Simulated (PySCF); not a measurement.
**CH2GeNO (SMILES O=C=[N][GeH2]): a chain of runs**

Wanted: a geometry optimisation (UTPSS/LANL2DZ), then the energy (UCCSD(T)/MINAO), then ionisation energies (EOM-CCSD/6-31G*) of CH2GeNO. The job is set up through a Python script.

The calculation is run with PySCF 2.14.0.

1 further run of the same task is left out (for a faulty analytic Hessian).

### 1 Starting point

The species is CH2GeNO (6 atoms), meant as a doublet with charge 0. SMILES: `O=C=[N][GeH2]`. The shape comes from a force field and isn't a relaxed structure. The run starts from this shape.

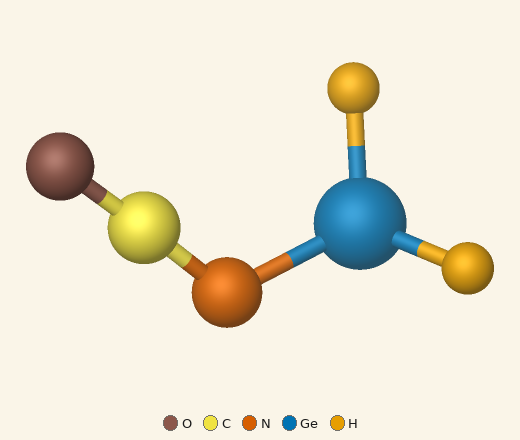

Viewed from a chosen angle; oxygen brown, carbon yellow, nitrogen orange, germanium blue, hydrogen amber.

### 2 A structure relaxation at UTPSS/LANL2DZ (core potential) (run 1)

File start.xyz:

```xyz
6
CH2GeNO
O      1.490200    -1.448200     1.570300
C      0.758000    -1.178300     0.549200
N      0.031200    -0.940000    -0.498500
Ge    -0.902800     0.612200    -0.584200
H     -0.516500     1.450800    -1.806000
H     -0.818000     1.439400     0.723100
```

File job.py:

```python
from pyscf import gto, dft
from pyscf.geomopt.geometric_solver import kernel as optimise

system = gto.M(
    atom='start.xyz',
    basis='lanl2dz',
    spin=1,
    verbose=3,
    max_memory=1860,
    ecp={'Ge': 'lanl2dz'},
)

mf = dft.UKS(system, xc='tpss')
mf.max_cycle = 100
converged, mol_eq = optimise(mf, maxsteps=100)
print('converged:', converged)
print(mol_eq.tostring())

mf.reset(mol_eq)
system = mol_eq
mf.kernel()
if not mf.converged:
    mf = mf.newton().run(mf.mo_coeff, mf.mo_occ)
e_tot = mf.e_tot
print('E(%s) = %.9f' % ('TPSS', e_tot))
```

On the command line:

```bash
OMP_NUM_THREADS=1 python job.py
```

The program printed:

```text
maxiter                   100
[... 72 lines left out ...]
converged SCF energy = -173.027285453289  <S^2> = 0.75116514  2S+1 = 2.0011648
[... 160 lines left out ...]
converged SCF energy = -173.038252285557  <S^2> = 0.75116255  2S+1 = 2.0011622
[... 160 lines left out ...]
converged SCF energy = -173.03853635866  <S^2> = 0.7511916  2S+1 = 2.0011912
[... 150 lines left out ...]
Converged! =D
[... 1 line left out ...]
converged: True
O           1.79498933       -2.17675474        0.19204342
C           0.97476982       -1.29440069        0.01105351
N           0.16891266       -0.39810118       -0.16261233
Ge         -1.21570760        0.75171688       -0.50531365
H          -0.79384052        1.55122735       -1.76942270
H          -1.31320096        1.67208820        0.74239611

WARN: HOMO -0.0577186355671735 >= LUMO -0.0577186355671664

converged SCF energy = -173.038549247384  <S^2> = 0.75119056  2S+1 = 2.0011902
E(TPSS) = -173.038549247
```

Wall time 2.8 min (1 thread of Arm Neoverse V2, shared host); peak memory 0.46 GiB.

The path in brief:

```tsv
step	energy from the first frame kept (eV)	largest force (eV/Å)
0	0.0000	4.8518
1	-0.5159	0.9246
2	-0.5962	0.9175
3	-0.7147	1.1482
4	-0.7816	0.6574
5	-0.8090	0.3309
6	-0.8136	0.2365
7	-0.8142	0.1458
8	-0.8143	0.1512
9	-0.8144	0.1588
10	-0.8146	0.1737
11	-0.8150	0.2458
12	-0.8160	0.2833
13	-0.8187	0.2290
14	-0.8219	0.0683
15	-0.8221	0.0608
16	-0.8224	0.0319
17	-0.8224	0.0354
18	-0.8224	0.0195
19	-0.8224	0.0195
20	-0.8224	0.0202
21	-0.8224	0.0215
```

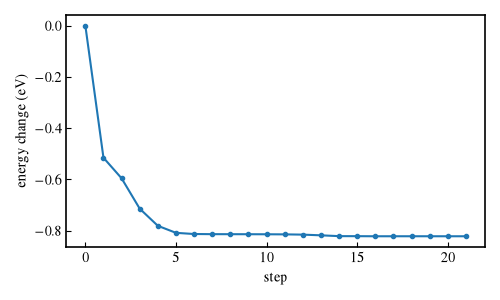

Energy along the run.

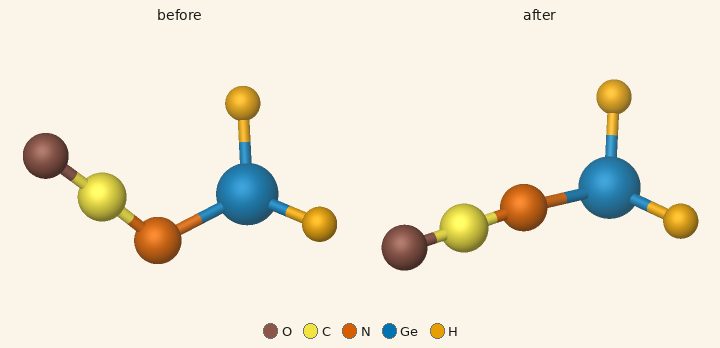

Before and after, at one scale.

After the run. Bond lengths: O1–C2 1.218 Å, C2–N3 1.218 Å, N3–Ge4 1.832 Å, Ge4–H5 1.554 Å, Ge4–H6 1.554 Å. Angles: O1–C2–N3 179.0°, C2–N3–Ge4 171.4°, N3–Ge4–H5 105.7°, N3–Ge4–H6 105.6°, H5–Ge4–H6 111.4°.

### 3 The energy at UCCSD(T)/MINAO (sfX2C) (run 3)

File calc.py:

```python
from pyscf import gto, scf, cc

mol = gto.Mole()
mol.atom = '''
O      1.794989    -2.176755     0.192043
C      0.974770    -1.294401     0.011054
N      0.168913    -0.398101    -0.162612
Ge    -1.215708     0.751717    -0.505314
H     -0.793841     1.551227    -1.769423
H     -1.313201     1.672088     0.742396
'''
mol.charge = 0
mol.verbose = 4
mol.basis = 'minao'
mol.spin = 1
mol.max_memory = 1860
mol.build()

mf = scf.UHF(mol)
mf = mf.sfx2c1e()
mf.max_cycle = 100
mf = mf.newton()
mf.kernel()

mycc = cc.CCSD(mf, frozen=12)
mycc.kernel()
e_t = mycc.ccsd_t()
etot = mycc.e_tot + e_t
print('E = %.10f Eh' % etot)
mf.analyze()
```

On the command line:

```bash
OMP_NUM_THREADS=1 python calc.py
```

The program printed:

```text
PySCF version 2.14.0

[... 68 lines left out ...]
converged SCF energy = -2260.58434089111  <S^2> = 0.76654402  2S+1 = 2.0164762
[... 34 lines left out ...]
Total Energy =                       -2260.584340891107786
[... 2 lines left out ...]
Two-electron Energy =                 1081.689649201170823
[... 5 lines left out ...]
MO #1   energy= -410.278654738124  | -410.276718272203  occ= 1 | 1
[... 3 lines left out ...]
MO #35  energy= 1.12077283972875   | 1.12161754288306   occ= 0 | 0
[... 61 lines left out ...]
Dipole moment(X, Y, Z, Debye): -3.33148,  2.12063, -0.75962
```

Run time: 2.6 s. Hardware: 1 thread of Arm Neoverse V2, shared host; peak memory 0.14 GiB.

### 4 Ionisation energies at EOM-CCSD/6-31G(d) (spherical functions, root kind ip) (run 4)

File calc.py:

```python
# O=C=[N][GeH2]
import numpy
from pyscf import gto, scf, cc

mol = gto.Mole()
mol.atom = [
    ('O', (1.794989, -2.176755, 0.192043)),
    ('C', (0.974770, -1.294401, 0.011054)),
    ('N', (0.168913, -0.398101, -0.162612)),
    ('Ge', (-1.215708, 0.751717, -0.505314)),
    ('H', (-0.793841, 1.551227, -1.769423)),
    ('H', (-1.313201, 1.672088, 0.742396)),
]
mol.spin = 1
mol.charge = 0
mol.verbose = 4
mol.basis = '6-31g*'
mol.max_memory = 1860
mol.build()

hf = scf.UHF(mol)
hf.kernel()

mycc = cc.CCSD(hf, frozen=12)
mycc.kernel()
etot = mycc.e_tot
print('E = %.10f Eh' % etot)

e, vec = mycc.ipccsd(nroots=2)
roots = numpy.atleast_1d(e) * 27.211386
print('EOM-IP-CCSD roots (eV)')
for i, w in enumerate(roots, 1):
    print('%3d %10.4f' % (i, w))
```

On the command line:

```bash
OMP_NUM_THREADS=1 python calc.py
```

The program printed:

```text
PySCF version 2.14.0

[... 106 lines left out ...]
converged SCF energy = -2243.39980123949  <S^2> = 0.75496063  2S+1 = 2.0049545
[... 12 lines left out ...]
Init t2, MP2 energy = -0.690089638558299
[... 16 lines left out ...]
UCCSD converged
[... 3 lines left out ...]
******** <class 'pyscf.cc.eom_uccsd.EOMIP'> ********
max_space = 20
max_cycle = 50
conv_tol = 1e-07
partition = None
EOM-CCSD root 0 E = 0.3182592941858745  qpwt = 0.93401  conv = True
EOM-CCSD root 1 E = 0.3784075594132907  qpwt = 0.924099  conv = True
EOM-IP-CCSD roots (eV)
  1     8.6603
  2    10.2970
```

Wall time 68 s (1 thread of Arm Neoverse V2, shared host); peak memory 0.86 GiB.

### 5 Summary of results

| quantity | value |
| --- | --- |
| run 1, UTPSS/LANL2DZ: total energy at the end | -173.03855 Eh |
| run 1, UTPSS/LANL2DZ: dipole moment | 3.41 D |
| run 1, UTPSS/LANL2DZ: HOMO energy (highest over α and β) | -5.85 eV |
| run 1, UTPSS/LANL2DZ: LUMO energy (lowest over α and β) | -4.12 eV |
| run 1, UTPSS/LANL2DZ: ⟨S²⟩ | 0.751 |
| run 3, UCCSD(T)/MINAO: total energy | -2260.83304 Eh |
| run 3, UCCSD(T)/MINAO: dipole moment (Hartree–Fock density) | 4.02 D |
| run 3, UCCSD(T)/MINAO: HOMO energy (Hartree–Fock orbitals) (highest over α and β) | -10.72 eV |
| run 3, UCCSD(T)/MINAO: LUMO energy (Hartree–Fock orbitals) (lowest over α and β) | -1.57 eV |
| run 3, UCCSD(T)/MINAO: correlation energy (12 core orbitals frozen) | -248.7 mEh |
| run 3, UCCSD(T)/MINAO: (T) correction | -17.74 mEh |
| run 3, UCCSD(T)/MINAO: ⟨S²⟩ of the reference determinant | 0.767 |
| run 3, UCCSD(T)/MINAO: T1 diagnostic | 0.018 |
| run 4, EOM-CCSD/6-31G*: ground-state or mean-field energy | -2244.08795 Eh |
| run 4, EOM-CCSD/6-31G*: dipole moment (Hartree–Fock density) | 3.85 D |
| run 4, EOM-CCSD/6-31G*: HOMO energy (Hartree–Fock orbitals) (highest over α and β) | -9.56 eV |
| run 4, EOM-CCSD/6-31G*: LUMO energy (Hartree–Fock orbitals) (lowest over α and β) | 0.24 eV |
| run 4, EOM-CCSD/6-31G*: correlation energy (12 core orbitals frozen) | -688.1 mEh |
| run 4, EOM-CCSD/6-31G*: ⟨S²⟩ of the reference determinant | 0.755 |
| run 4, EOM-CCSD/6-31G*: T1 diagnostic | 0.018 |
| run 4, EOM-CCSD/6-31G*: first ionisation energy | 8.66 eV |

What this shows: The optimisation (run 1, UTPSS/LANL2DZ) took 21 steps and changed the energy by -0.822 eV. Mulliken charges (run 1, UTPSS/LANL2DZ) run from -0.41 on N3 to +0.51 on Ge4. Mulliken charges (run 3, UCCSD(T)/MINAO) of the mean-field density run from -0.62 on N3 to +0.69 on Ge4. The triples (run 3, UCCSD(T)/MINAO) make up 7.1 % of the correlation energy.
